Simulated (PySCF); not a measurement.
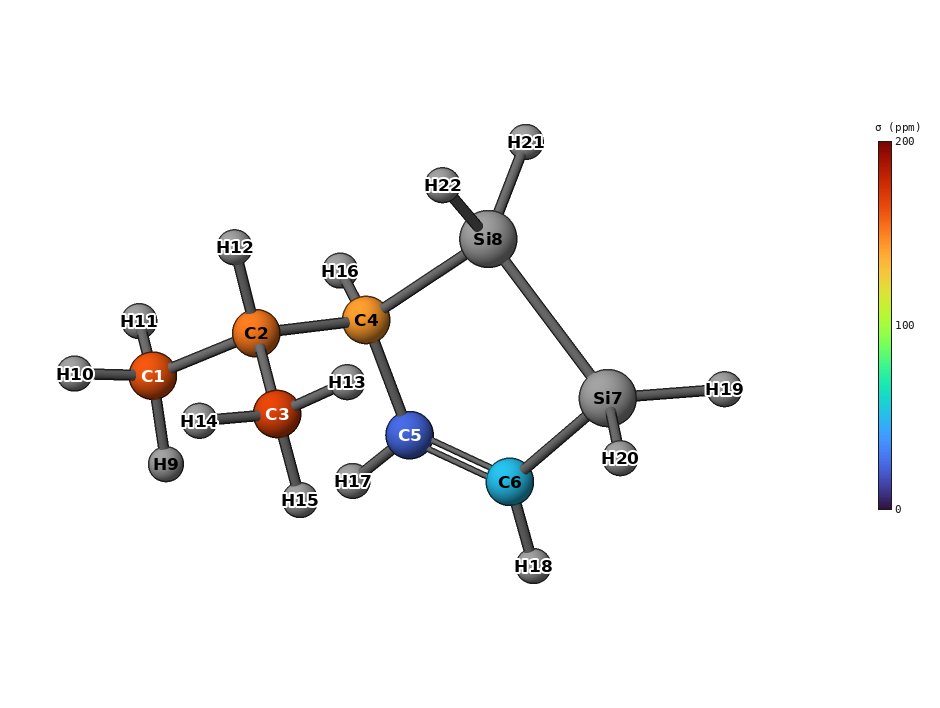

Atoms are coloured by their isotropic NMR shieldings (C only, the others grey). The geometry was computed by an optimisation with GFN2-xTB. No frequency run is at hand to confirm it as a minimum. Properties computed with GIAO PBE0/pcSseg-1 NMR shielding, non-relativistic, gas phase (PySCF 2.14.0).

Question: Which C atom is the most shielded (lowest chemical shift)?

Answer: C3 (166.4 ppm).

Question: Which C atom is the least shielded (highest chemical shift)?

Answer: C5 (24.9 ppm).

Question: How wide is the range of C shifts?

Answer: 141.5 ppm.

List the isotropic NMR shieldings of the C atoms.

```tsv
atom	σ (ppm)
C1	161.0
C2	151.5
C3	166.4
C4	142.5
C5	24.9
C6	50.8
```

The geometry is semi-empirical. Around Si such bond lengths and angles can be off by a tenth of an ångström or more and by several degrees, and values that hang on the shape move with them.

The PBE0/pcSseg-1 NMR shielding run behind this (22 atoms in its input) took 57 s on one thread of Arm Neoverse V2, with a peak memory of 1 GiB. The host was shared with other jobs.
